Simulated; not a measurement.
# Ge wire along [100], 14 atoms a period, H-terminated: bands under strain

Wanted: the relaxed geometry and the bands of the Ge wire along [100], 14 atoms a period, H-terminated.

Method: DFT PBE, plane waves, PAW; relaxation of a wire's period, in the first sound run; inputs show where later runs differ.

## (1) The starting structure

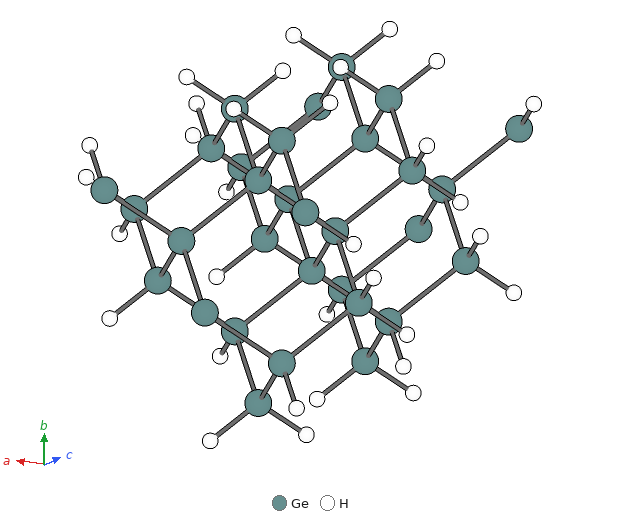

Start, viewed at a slant to the c axis; germanium teal, hydrogen white. 1×1×2 cells are drawn. Some periodic images of atoms are drawn too.

The cell holds 30 atoms: 14 Ge and 16 H. Cell: a = 15.801 Å, b = 15.801 Å, c = 5.760 Å, α = 90.0°, β = 90.0°, γ = 90.0°. Vacuum lies along a and b. The structure's axis is c.

## (2) The relaxed wire

Band widths follow the bond lengths, so the wire is relaxed first. The atoms and the third cell vector are free; the box across stays fixed as vacuum. A Fermi-Dirac smearing is set since the result may be a metal. The pressure printed is a third of the stress's trace over the whole box, vacuum included; only the stress along the axis is relaxed.

Contents of input.yaml:

```yaml
crystal:
  lattice:
    - [15.801, 0.0, 0.0]
    - [0.0, 15.801, 0.0]
    - [0.0, 0.0, 5.76]
  atoms:
    - { symbol: Ge, position: [0.272176851, 0.636710741, 0.0] }
    - { symbol: Ge, position: [0.454443796, 0.454443796, 0.0] }
    - { symbol: Ge, position: [0.636710741, 0.636710741, 0.0] }
    - { symbol: H, position: [0.306309727, 0.306309727, 0.093634302] }
    - { symbol: H, position: [0.42031092, 0.78484481, 0.093634302] }
    - { symbol: H, position: [0.215176255, 0.579710145, 0.156365698] }
    - { symbol: H, position: [0.693711337, 0.693711337, 0.156365698] }
    - { symbol: Ge, position: [0.363310323, 0.363310323, 0.25] }
    - { symbol: Ge, position: [0.363310323, 0.727844214, 0.25] }
    - { symbol: Ge, position: [0.545577269, 0.545577269, 0.25] }
    - { symbol: H, position: [0.215176255, 0.511444392, 0.343634302] }
    - { symbol: H, position: [0.511444392, 0.215176255, 0.343634302] }
    - { symbol: H, position: [0.693711337, 0.3974432, 0.343634302] }
    - { symbol: H, position: [0.306309727, 0.78484481, 0.406365698] }
    - { symbol: Ge, position: [0.272176851, 0.454443796, 0.5] }
    - { symbol: Ge, position: [0.454443796, 0.272176851, 0.5] }
    - { symbol: Ge, position: [0.454443796, 0.636710741, 0.5] }
    - { symbol: Ge, position: [0.636710741, 0.454443796, 0.5] }
    - { symbol: H, position: [0.602577865, 0.78484481, 0.593634302] }
    - { symbol: H, position: [0.78484481, 0.602577865, 0.593634302] }
    - { symbol: H, position: [0.215176255, 0.3974432, 0.656365698] }
    - { symbol: H, position: [0.3974432, 0.215176255, 0.656365698] }
    - { symbol: Ge, position: [0.363310323, 0.545577269, 0.75] }
    - { symbol: Ge, position: [0.545577269, 0.363310323, 0.75] }
    - { symbol: Ge, position: [0.545577269, 0.727844214, 0.75] }
    - { symbol: Ge, position: [0.727844214, 0.545577269, 0.75] }
    - { symbol: H, position: [0.215176255, 0.693711337, 0.843634302] }
    - { symbol: H, position: [0.488576672, 0.78484481, 0.906365698] }
    - { symbol: H, position: [0.602577865, 0.306309727, 0.906365698] }
    - { symbol: H, position: [0.78484481, 0.488576672, 0.906365698] }
kpoints:
  mp_grid: { grid: [1, 1, 14] }
scf:
  occupations: { method: fermi_dirac, width: 0.05 }
hamiltonian:
  xc: pbe
relax:
  cell: { fix: [a, b, alpha, beta, gamma] }
  max_steps: 45
  f_tol: 0.03
```

Launch:

```console
$ dft run input.yaml --threads 4 --pin off --max-ram 16384MiB --backend cpu --events-out ev --progress --plain --runs-dir out
```

Numbers of over 12 decimals in the logs are rounded to 6 here.

What it wrote:

```text
Engine: dft, aarch64-unknown-linux-gnu
Pseudopotentials: kind: paw
Pseudopotential: Ge, paw, valence charge 14, recommended cutoff 420 eV (normal), Ge.paw
Pseudopotential: H, paw, valence charge 1, recommended cutoff 420 eV (normal), H.paw
Functional definition: PBE
  parameter kappa = 0.804
  parameter beta = 0.066725
  exchange = pbe_x(kappa = kappa, mu = beta*pi^2/3)
  correlation = pbe_c(beta = beta)
Crystal: 30 atoms, lattice volume = 1438.108 Å³
Basis set: ecut = 420 eV, 28211 PW (Γ), exchange–correlation on 216×216×80 points (8 copies of the dense FFT grid, shifted against one another)
Bands: 136, of which v1, the nominal top of the filled ones, is band 106 counted from 1 (105 counted from 0)
Symmetry: 2 space group operations
Space group: C2 (ITA 5), of the structure as read, at distance tolerance 1.1e-4 Å
k-points: 8 of 14
Non-local potential: Ge, projectors of the file, l = 0: 2, l = 1: 2, l = 2: 3, l = 3: 1
Non-local potential: H, projectors of the file, l = 0: 2, l = 1: 1
PAW form: soft (Blöchl's): semilocal exchange-correlation on the pseudo side does not see the compensation charge
PAW one-centre angular grid: Ge, 590 points (default); XC on 64 Gauss nodes
PAW one-centre angular grid: H, 110 points (default); XC on 64 Gauss nodes
Initial density: superposition of atomic densities (neutral atoms: chi_scale 0, normalization atom), corrected by the library's trained network
Initial wavefunctions: pseudopotential atomic-orbital guess
Functional: x = pbe(κ = 0.804, μ = 0.219515), c = pbe(β = 0.066725)
SCF iter   1: F=—  HF=-60379.859160 eV  |F-HF|=—  |Δ(HF+E_count)|=         —  Δρ=1.18e-3  dr2=2.78e-2  ethr=1.77e-3  ⟨swp⟩=6.5  Hψ=4454  notcnv=0  defer=50
preconditioner: auto → Resta (q_TF=auto, 1.983 Å⁻¹)  ε∞=1.4  [insulator: Δε(μ)=2.897 eV  Ē_g=21.598 eV  σ=0.050 eV  W_gap=1.00  n_scr=182 (ndim 8)  ℏωp=14.3 eV  f_vac=0.645  D(μ)=0.00/eV (n_scr^D=0)  ε∞_Penn≈1.4  vacuum switching on, ρ_ref=3.4e-2 e/Å³]
SCF iter   2: F=—  HF=-60379.867649 eV  |F-HF|=—  |Δ(HF+E_count)|=   8.49e-3  Δρ=5.68e-4  dr2=6.28e-3  ethr=1.31e-5  ⟨swp⟩=2.0  Hψ=2147  notcnv=0  defer=191
SCF iter   3: F=—  HF=-60379.871930 eV  |F-HF|=—  |Δ(HF+E_count)|=   4.28e-3  Δρ=2.34e-4  dr2=2.18e-3  ethr=2.96e-6  ⟨swp⟩=2.0  Hψ=1744  notcnv=0  defer=191
SCF iter   4: F=—  HF=-60379.872315 eV  |F-HF|=—  |Δ(HF+E_count)|=   3.85e-4  Δρ=1.03e-4  dr2=3.79e-4  ethr=1.03e-6  ⟨swp⟩=3.0  Hψ=1744  notcnv=0  defer=191
SCF iter   5: F=—  HF=-60379.872288 eV  |F-HF|=—  |Δ(HF+E_count)|=   2.69e-5  Δρ=4.51e-5  dr2=5.50e-5  ethr=1.79e-7  ⟨swp⟩=2.0  Hψ=1696  notcnv=0  defer=191
SCF iter   6: F=—  HF=-60379.872783 eV  |F-HF|=—  |Δ(HF+E_count)|=   4.95e-4  Δρ=1.17e-5  dr2=2.94e-6  ethr=2.60e-8  ⟨swp⟩=2.0  Hψ=1830  notcnv=0  defer=192
SCF iter   7: F=—  HF=-60379.872786 eV  |F-HF|=—  |Δ(HF+E_count)|=   2.46e-6  Δρ=5.50e-6  dr2=1.60e-6  ethr=1.39e-9  ⟨swp⟩=2.0  Hψ=1207  notcnv=0  defer=192
SCF iter   8: F=-60379.872786 eV  HF=-60379.872786 eV  |F-HF|=1.11e-7  |Δ(HF+E_count)|=   1.09e-7  Δρ=2.17e-6  dr2=9.71e-8  ethr=4.72e-11  ⟨swp⟩=3.0  Hψ=3900  notcnv=0
SCF 1 converged in 8 iterations: F = -60379.872786 eV  dr2 = 9.71e-8
  greatest PAW one-centre occupation: 0.998 electrons in one spin orbital (limit 2), on the Ge atom at site 24 (counted from 0), in its partial waves of l = 2
relax step   1: F+E_penalty+E_count = -60379.87278597 eV  Δ(F+E_penalty+E_count) = +0.000e0 eV  max|allowed force component| = 3.055e-1 eV/Å  Δτ_max = 0.0000 Å  P = -0.424 GPa  Ω = 1438.108 Å³  fix = [a, b, alpha, beta, gamma]  reactions: a -0.475, b -0.475 GPa; alpha +0.103, beta +0.103, gamma -0.003 GPa/rad  (8 SCF iters, dr2 threshold 1.00e-7 eV, accepted)
Crystal: 30 atoms, lattice volume = 1442.623 Å³
Basis set: ecut = 420 eV, 28275 PW (Γ), exchange–correlation on 216×216×80 points (8 copies of the dense FFT grid, shifted against one another)
Initial density: handed on by an earlier stage of this run
Initial wavefunctions: those handed on with the density
iter 1 solved again at ethr=2.05e-4 eV; its pass at ethr=3.10e-3 eV (dr2=4.35e-1 eV) is discarded
SCF iter   1: F=—  HF=-60380.197720 eV  |F-HF|=—  |Δ(HF+E_count)|=         —  Δρ=7.47e-3  dr2=4.42e-1  ethr=2.05e-4  ⟨swp⟩=5.5  Hψ=4430  notcnv=0
preconditioner: auto → Resta (q_TF=auto, 1.982 Å⁻¹)  ε∞=1.4  [insulator: Δε(μ)=3.061 eV  Ē_g=21.721 eV  σ=0.050 eV  W_gap=1.00  n_scr=182 (ndim 8)  ℏωp=14.2 eV  f_vac=0.645  D(μ)=0.00/eV (n_scr^D=0)  ε∞_Penn≈1.4  vacuum switching on, ρ_ref=3.4e-2 e/Å³]
SCF iter   2: F=—  HF=-60380.132329 eV  |F-HF|=—  |Δ(HF+E_count)|=   6.54e-2  Δρ=3.53e-3  dr2=9.26e-2  ethr=2.05e-4  ⟨swp⟩=2.9  Hψ=1490  notcnv=0  defer=22
SCF iter   3: F=—  HF=-60380.128825 eV  |F-HF|=—  |Δ(HF+E_count)|=   3.50e-3  Δρ=6.15e-4  dr2=2.15e-2  ethr=4.37e-5  ⟨swp⟩=3.1  Hψ=1625  notcnv=0  defer=22
SCF iter   4: F=—  HF=-60380.124047 eV  |F-HF|=—  |Δ(HF+E_count)|=   4.78e-3  Δρ=2.02e-4  dr2=1.44e-3  ethr=1.02e-5  ⟨swp⟩=3.1  Hψ=2002  notcnv=0  defer=25
SCF iter   5: F=—  HF=-60380.124098 eV  |F-HF|=—  |Δ(HF+E_count)|=   5.12e-5  Δρ=7.95e-5  dr2=9.18e-5  ethr=6.80e-7  ⟨swp⟩=2.0  Hψ=1187  notcnv=0  defer=25
SCF iter   6: F=—  HF=-60380.124141 eV  |F-HF|=—  |Δ(HF+E_count)|=   4.29e-5  Δρ=2.28e-5  dr2=1.33e-5  ethr=4.33e-8  ⟨swp⟩=2.9  Hψ=1819  notcnv=0  defer=25
SCF iter   7: F=-60380.124142 eV  HF=-60380.124142 eV  |F-HF|=2.24e-7  |Δ(HF+E_count)|=   1.33e-6  Δρ=6.80e-6  dr2=9.73e-7  ethr=1.42e-9  ⟨swp⟩=4.0  Hψ=3104  notcnv=0
SCF 2 converged in 7 iterations: F = -60380.124142 eV  dr2 = 9.73e-7
  greatest PAW one-centre occupation: 0.998 electrons in one spin orbital (limit 2), on the Ge atom at site 8 (counted from 0), in its partial waves of l = 2
relax step   2: F+E_penalty+E_count = -60380.12414194 eV  Δ(F+E_penalty+E_count) = -2.514e-1 eV  max|allowed force component| = 3.129e-1 eV/Å  Δτ_max = 0.1949 Å  P = -0.133 GPa  Ω = 1442.623 Å³  energy of the carried Pulay correction = -7.627e-4 eV  fix = [a, b, alpha, beta, gamma]  reactions: a -0.140, b -0.140 GPa; alpha +0.039, beta +0.039, gamma +0.016 GPa/rad  (7 SCF iters, dr2 threshold 3.00e-6 eV, accepted)
Crystal: 30 atoms, lattice volume = 1442.657 Å³
iter 1 solved again at ethr=2.41e-5 eV; its pass at ethr=3.10e-3 eV (dr2=5.12e-2 eV) is discarded
SCF iter   1: F=—  HF=-60380.209204 eV  |F-HF|=—  |Δ(HF+E_count)|=         —  Δρ=2.38e-3  dr2=5.66e-2  ethr=2.41e-5  ⟨swp⟩=3.8  Hψ=4264  notcnv=0  defer=1
[...]
Initial wavefunctions: pseudopotential atomic-orbital guess (no wavefunctions were taken with the density)
iter 1 solved again at ethr=3.56e-7 eV; its pass at ethr=3.10e-3 eV (dr2=7.55e-4 eV) is discarded
SCF iter   1: F=—  HF=-60380.217631 eV  |F-HF|=—  |Δ(HF+E_count)|=         —  Δρ=2.33e-4  dr2=1.83e-5  ethr=3.56e-7  ⟨swp⟩=3.2  Hψ=7312  notcnv=0
preconditioner: auto → Resta (q_TF=auto, 1.981 Å⁻¹)  ε∞=1.4  [insulator: Δε(μ)=3.158 eV  Ē_g=21.694 eV  σ=0.050 eV  W_gap=1.00  n_scr=182 (ndim 8)  ℏωp=14.2 eV  f_vac=0.646  D(μ)=0.00/eV (n_scr^D=0)  ε∞_Penn≈1.4  vacuum switching on, ρ_ref=3.4e-2 e/Å³]
SCF iter   2: F=—  HF=-60380.250377 eV  |F-HF|=—  |Δ(HF+E_count)|=   3.27e-2  Δρ=1.17e-4  dr2=5.64e-6  ethr=8.66e-9  ⟨swp⟩=4.0  Hψ=2548  notcnv=0
SCF iter   3: F=—  HF=-60380.266038 eV  |F-HF|=—  |Δ(HF+E_count)|=   1.57e-2  Δρ=3.20e-5  dr2=4.11e-6  ethr=2.66e-9  ⟨swp⟩=3.4  Hψ=1899  notcnv=0
SCF iter   4: F=—  HF=-60380.268129 eV  |F-HF|=—  |Δ(HF+E_count)|=   2.09e-3  Δρ=7.56e-6  dr2=2.45e-7  ethr=1.94e-9  ⟨swp⟩=2.4  Hψ=1508  notcnv=0  defer=1
SCF iter   5: F=—  HF=-60380.268336 eV  |F-HF|=—  |Δ(HF+E_count)|=   2.06e-4  Δρ=1.69e-6  dr2=3.62e-8  ethr=1.15e-10  ⟨swp⟩=2.1  Hψ=1927  notcnv=0  defer=1
SCF iter   6: F=—  HF=-60380.268349 eV  |F-HF|=—  |Δ(HF+E_count)|=   1.31e-5  Δρ=4.77e-7  dr2=4.95e-9  ethr=1.71e-11  ⟨swp⟩=2.0  Hψ=1839  notcnv=0  defer=1
SCF iter   7: F=-60380.268351 eV  HF=-60380.268351 eV  |F-HF|=5.89e-8  |Δ(HF+E_count)|=   2.16e-6  Δρ=8.71e-8  dr2=2.51e-10  ethr=1.00e-12  ⟨swp⟩=3.0  Hψ=4042  notcnv=0
SCF 8 converged in 7 iterations: F = -60380.268351 eV  dr2 = 2.51e-10
relax step   8: F+E_penalty+E_count = -60380.26835107 eV  Δ(F+E_penalty+E_count) = -1.512e-3 eV  max|allowed force component| = 2.256e-2 eV/Å  Δτ_max = 0.0000 Å  P = -0.007 GPa  Ω = 1446.771 Å³  fix = [a, b, alpha, beta, gamma]  reactions: a -0.008, b -0.008 GPa; alpha -0.004, beta -0.004, gamma +0.001 GPa/rad  stress off target by 3.38e-3 GPa on what of the cell is left free  SCF on the basis re-selected at this cell (its energy is not comparable with the rows above)  (7 SCF iters)
basis re-selected at this cell: Δ(F+E_penalty+E_count) = -1.512e-3 eV, ΔP = +0.001 GPa vs the last step (what re-selecting the basis moved, of the pressure what is left beyond the Pulay correction that the steps carried, after the strain that the cell walked since its last selection, with what the two solves' SCF thresholds leave and, on support functions, any second-order correction that the steps lacked; it is no m [...]
SCF converged after 7 iterations
Free energy (F): -60380.268351 eV
Harris-Foulkes:  -60380.268351 eV  (|F-HF|=5.89e-8)
Internal energy: -60380.268351 eV  (E = F + TS)
E sigma→0 (E₀):  -60380.268351 eV
Fermi energy:    -1.140699 eV
--- Per-component energies (eV) ---
  E_band       = -4094.830742
  E_kinetic    = 1762.914347
  E_local      = -112763.182837  (includes V_loc(G=0)·N_el)
  E_nonlocal   = 5896.372510
  E_hartree    = 53250.979704
  E_xc         = -1191.378756
  E_vxc        = -1076.158073  (∫ρ·V_xc dr)
  E_paw        = -28300.332454  (= ΣΔE_a)
  E_vpaw       = -4416.722101  (= ΣTr[D̂ρ^β])
  E_aug_tail   = -0.015870  (compensation charges beyond the density's cutoff)
  E_ewald      = 20964.375005
  E_smearing   = -0.000000  (= −TS)
  E_closure    = -0.000000  (closes the sum)
  Σ components = -60380.268351   (vs F -60380.268351, Δ=0.00e0)
--- Forces (eV/Å), atoms counted from 1 ---
  atom   1  Ge    -0.02256014     0.01231310    -0.01170477
  atom   2  Ge     0.00165089     0.00790280     0.00190650
  atom   3  Ge     0.00125938     0.00322231    -0.00126447
  atom   4  H      0.00012891     0.00033337     0.00113411
  atom   5  H     -0.01430341    -0.01451806     0.00842631
  atom   6  H      0.01451806     0.01430341    -0.00842631
  atom   7  H     -0.00033337    -0.00012891    -0.00113411
  atom   8  Ge    -0.00322231    -0.00125938     0.00126447
  atom   9  Ge    -0.01231310     0.02256014     0.01170477
  atom  10  Ge    -0.00790280    -0.00165089    -0.00190650
  atom  11  H      0.01249886    -0.01132744     0.00967339
  atom  12  H     -0.00247691     0.00264080     0.00224989
  atom  13  H     -0.00063824     0.00000165     0.00038850
  atom  14  H      0.01825853    -0.01061571    -0.01678706
  atom  15  Ge    -0.02215342    -0.00935473     0.01074991
  atom  16  Ge     0.00118693    -0.00303982    -0.00197530
  atom  17  Ge     0.00073177    -0.00071116    -0.00140161
  atom  18  Ge     0.00494102    -0.00110587    -0.00035495
  atom  19  H     -0.01482244    -0.00908620     0.01729414
  atom  20  H      0.00059964    -0.00235425     0.00301586
  atom  21  H      0.00908620     0.01482244    -0.01729414
  atom  22  H      0.00235425    -0.00059964    -0.00301586
  atom  23  Ge     0.00071116    -0.00073177     0.00140161
  atom  24  Ge     0.00110587    -0.00494102     0.00035495
  atom  25  Ge     0.00935473     0.02215342    -0.01074991
  atom  26  Ge     0.00303982    -0.00118693     0.00197530
  atom  27  H      0.01061571    -0.01825853     0.01678706
  atom  28  H      0.01132744    -0.01249886    -0.00967339
  atom  29  H     -0.00000165     0.00063824    -0.00038850
  atom  30  H     -0.00264080     0.00247691    -0.00224989
  max |Σ_I F_I| component: 5.59e-7 eV/Å
--- Stress (GPa, compression-positive) ---
       -0.008335      -0.000627       0.004197
       -0.000627      -0.008335       0.004197
        0.004197       0.004197      -0.003378
  P = ⅓ Tr σ = -0.0067 GPa (-0.067 kbar)
--- Relaxed structure (7 steps of the walk, 6 accepted, 1 SCFs on fresh bases) ---
  F+E_penalty+E_count = -60380.26835107 eV   max|allowed force component| = 2.256e-2 eV/Å   (the final SCF, on the basis selected at the relaxed cell)
  cell:  # Å, volume = 1446.7706 Å³
    - [15.801, 0, 0]
    - [0, 15.801, 0]
    - [0, 0, 5.794694]
  atoms:
    - { symbol: Ge, position: [0.276152, 0.643785, -0.019529] }
    - { symbol: Ge, position: [0.453643, 0.455797, 0.00254032] }
    - { symbol: Ge, position: [0.633730, 0.634509, -0.00658084] }
    - { symbol: H, position: [0.307408, 0.309600, 0.105117] }
    - { symbol: H, position: [0.406788, 0.794779, 0.147685] }
    - { symbol: H, position: [0.205242, 0.593233, 0.102315] }
    - { symbol: H, position: [0.690421, 0.692613, 0.144883] }
    - { symbol: Ge, position: [0.365512, 0.366291, 0.256581] }
    - { symbol: Ge, position: [0.356236, 0.723869, 0.269529] }
    - { symbol: Ge, position: [0.544224, 0.546378, 0.247460] }
    - { symbol: H, position: [0.206400, 0.496862, 0.393167] }
    - { symbol: H, position: [0.514597, 0.220949, 0.346506] }
    - { symbol: H, position: [0.688717, 0.399571, 0.351003] }
    - { symbol: H, position: [0.293160, 0.767458, 0.436292] }
    - { symbol: Ge, position: [0.277222, 0.448949, 0.523166] }
    - { symbol: Ge, position: [0.455880, 0.276485, 0.497232] }
    - { symbol: Ge, position: [0.453495, 0.635187, 0.497215] }
    - { symbol: Ge, position: [0.632618, 0.457914, 0.503762] }
    - { symbol: H, position: [0.613547, 0.766477, 0.558142] }
    - { symbol: H, position: [0.783441, 0.599811, 0.605778] }
    - { symbol: H, position: [0.233544, 0.386474, 0.691858] }
    - { symbol: H, position: [0.400210, 0.216580, 0.644222] }
    - { symbol: Ge, position: [0.364834, 0.546526, 0.752785] }
    - { symbol: Ge, position: [0.542108, 0.367404, 0.746238] }
    - { symbol: Ge, position: [0.551072, 0.722800, 0.726834] }
    - { symbol: Ge, position: [0.723536, 0.544141, 0.752768] }
    - { symbol: H, position: [0.232563, 0.706861, 0.813708] }
    - { symbol: H, position: [0.503159, 0.793621, 0.856833] }
    - { symbol: H, position: [0.600450, 0.311304, 0.898997] }
    - { symbol: H, position: [0.779072, 0.485424, 0.903494] }
```

Run time: 7.6 min. Hardware: 4 threads of Arm Neoverse V1, shared host; peak memory 3.8 GiB; 28 min of CPU time.

Step by step:

```csv
step,energy less that of the first step (eV),largest force component (eV/Å),pressure (GPa),volume (Å³)
1,0.0000,0.3055,-0.42,1438.11
2,-0.2514,0.3129,-0.13,1442.62
3,-0.3257,0.1038,-0.03,1442.66
4,-0.3818,0.0537,-0.02,1449.20
5,-0.3369,0.1968,-0.02,1442.00
6,-0.3930,0.0093,0.00,1446.40
7,-0.3941,0.0225,-0.01,1446.77
8*,-0.3956,0.0226,-0.01,1446.77
```

Relaxation steps marked * repeat the geometry before them on a plane-wave basis chosen anew for their cell, so energy and pressure can jump there. Relaxation step 5 was tried and not accepted.

The run keeps the 2 symmetry operations that it works with, so distortions that break them were not tested.

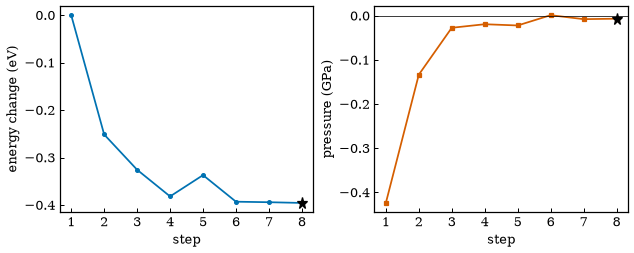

Energy and pressure along the relaxation. Stars mark steps on a basis chosen anew.

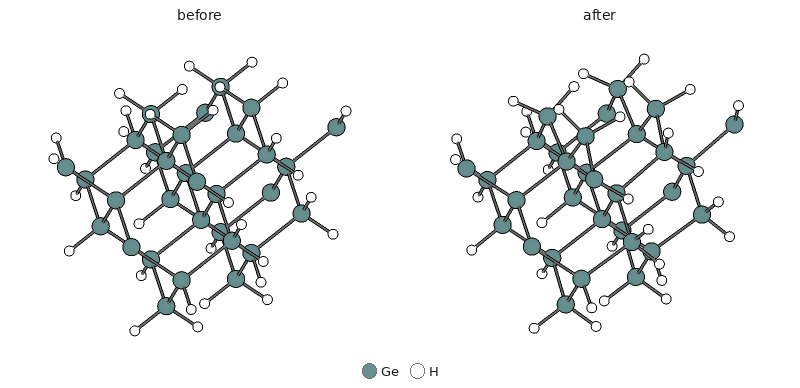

Before and after, at one scale.

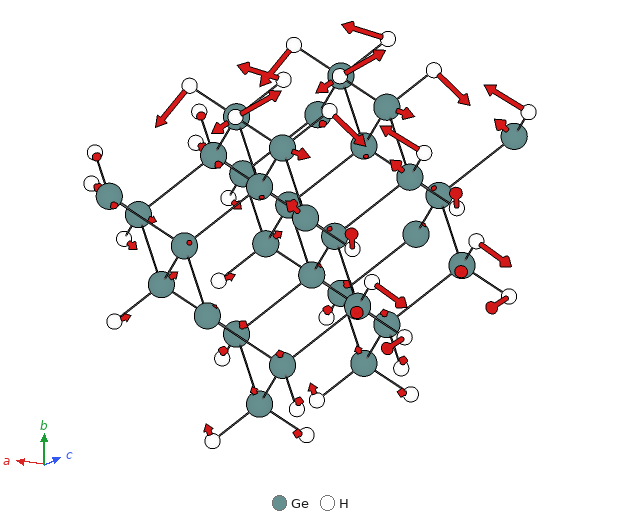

Displacements in the relaxation, exaggerated, measured against the changing cell; the longest in the cell stands for 0.41 Å. 1×1×2 cells are drawn. Some periodic images of atoms are drawn too.

```csv
cell as run,before,after,change
c (Å),5.760,5.795,+0.6 %
```

The atoms that moved most (Å, along periodic axes as changes of fractional coordinates times the final cell, across vacuum about the mean position):

```csv
atom,dx,dy,dz,length
H5,-0.214,0.157,0.313,0.410
H6,-0.157,0.214,-0.313,0.410
H19,0.173,-0.290,-0.206,0.396
H21,0.290,-0.173,0.206,0.396
H28,0.230,0.139,-0.287,0.393
H11,-0.139,-0.230,0.287,0.393
H27,0.275,0.208,-0.173,0.386
H14,-0.208,-0.275,0.173,0.386
```

This step gave:

```yaml
cell_length_along_the_wire: 5.795 Å
```

The cell's length comes to 5.795 Å with spin left out.

(Part 1 of 3 ends here.)

[Logs are printed without paths, hosts, clocks, repeated set-up lines and the standing remarks that a program may print on its own settings, such as how far it seeks lower states.]

[Hosts, paths, dates, database ids (printed as entryN), source tags and the programs' standing remarks are cut or masked in the printed files.]
